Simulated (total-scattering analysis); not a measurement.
# Neighbours and bond angles in amorphous Zr

500 atoms of amorphous Zr at 300 K were simulated by classical molecular dynamics, EAM Zr potential (Mendelev and Ackland, Philos. Mag. Lett. 87, 349 (2007)). The density is 6.41 g/cm³. All curves are averages over 8.0 ps. How it was made: 500 atoms placed at random at 6.06 g/cm³, melted at 2870 K for 8 ps, cooled at 100 K/ps. So fast a quench leaves no time for crystals.

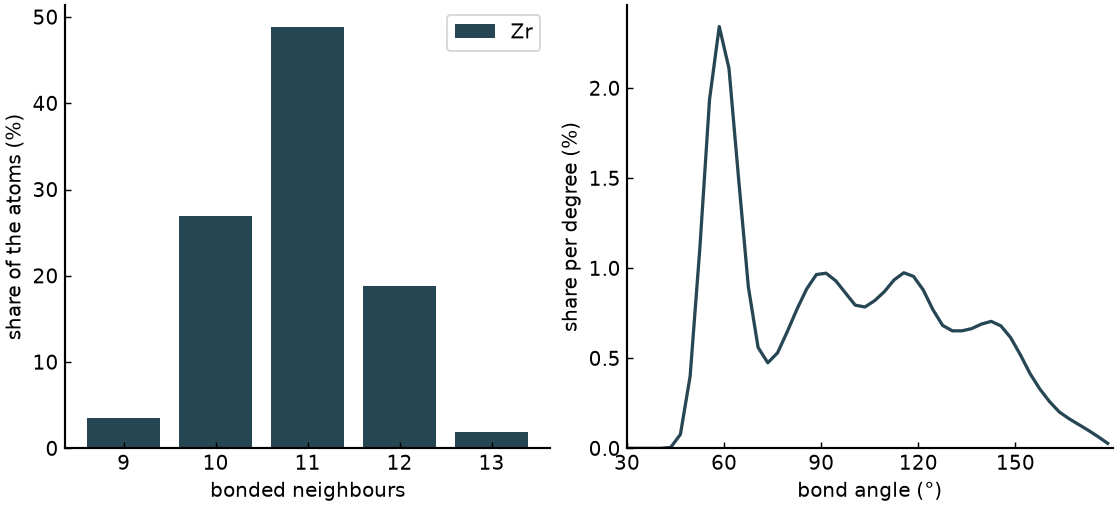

Two atoms count as bonded up to 3.78 Å for Zr–Zr, the first minimum of their pair function. 49 % of the Zr atoms have 11 neighbours (10.88 on average). The angles between two bonds at an atom cluster around 59°, 90° and 116°. An angle near 60° belongs to three atoms that are all neighbours of one another, as in dense packings.

Cost of the run (LAMMPS, dynamics of 24422 steps in all, Zr, 500 atoms): 20 s of wall time on 1 thread of Arm Neoverse V2, shared host.
